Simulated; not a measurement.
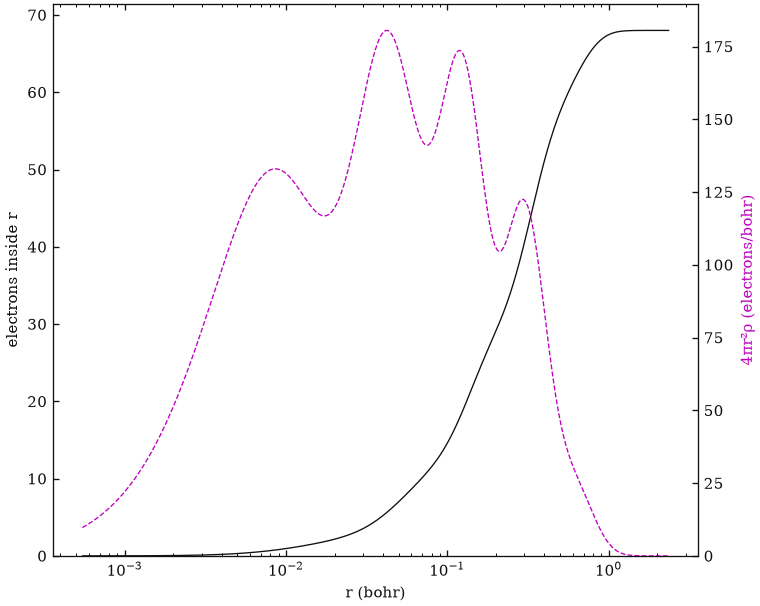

The uranium ion U²⁴⁺ in the configuration [Xe] 4f14. All numbers are computed, not measured: scalar-relativistic Kohn-Sham, r2SCAN, spin-polarised, spherical densities, finite nucleus (the in-house radial solver).

```
Z 92
configuration [Xe] 4f14 6s0 5d0
relativity scalar-relativistic
functional r2scan,r2scan
spin polarised
nucleus finite rms 5.8571 fm
c 137.035999084
```

The plot shows the number of electrons inside radius r (solid) and the radial density 4πr²ρ (dashed).

What does the plot show?

Answer. The count levels off at 68 electrons. Half of them lie within 0.246 bohr, 90 % within 0.599 bohr and 99 % within 0.975 bohr. The radial density has minima at 0.0173, 0.0749 and 0.210 bohr, where the count stands at 1.8, 10.8 and 30.2; these part the shells that the density resolves.

Run time: the run behind this took 0.24 s of wall time on one thread (processor not recorded).
